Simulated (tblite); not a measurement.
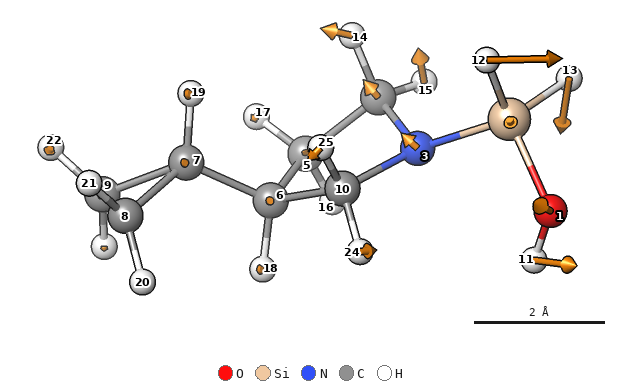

This is a relaxation of C7H15NOSi. The starting structure is drawn; orange arrows show the displacements, 3 times their true length. The two geometries are superimposed by the best rigid fit.

The picture is a ball-and-stick view, seen from a free direction.

Level of theory: GFN2-xTB geometry optimisation, gas phase in tblite 0.8.0. 

Atoms of which element are displaced furthest, and by how much?

Hydrogen: up to 0.40 Å, against 0.19 Å for oxygen.

What did the optimiser do to the structure, and how much energy did it gain?

An H atom moves most after the best rigid fit: 0.40 Å. By element the largest moves are H 0.40 Å, O 0.19 Å, C 0.13 Å, N 0.12 Å, Si 0.09 Å. Among the contacts that change: C–N 1.484 → 1.449 Å, H–Si 1.492 → 1.464 Å, N–Si 1.694 → 1.715 Å, H–O 0.974 → 0.954 Å. Bond angles that change, for instance: O–Si–H 111.9° → 99.7°, N–Si–H 109.3° → 117.5°, Si–O–H 112.4° → 120.4°. Among other motions, torsion angles change about O–Si by about 30°. Over 78 geometry steps the energy falls by 21.2 kJ/mol.

The GFN2-xTB geometry optimisation behind this (25 atoms in its input) took 0.82 s of wall time on one thread of Arm Neoverse V1, with a peak memory of 0.18 GiB. The host was shared with other jobs.
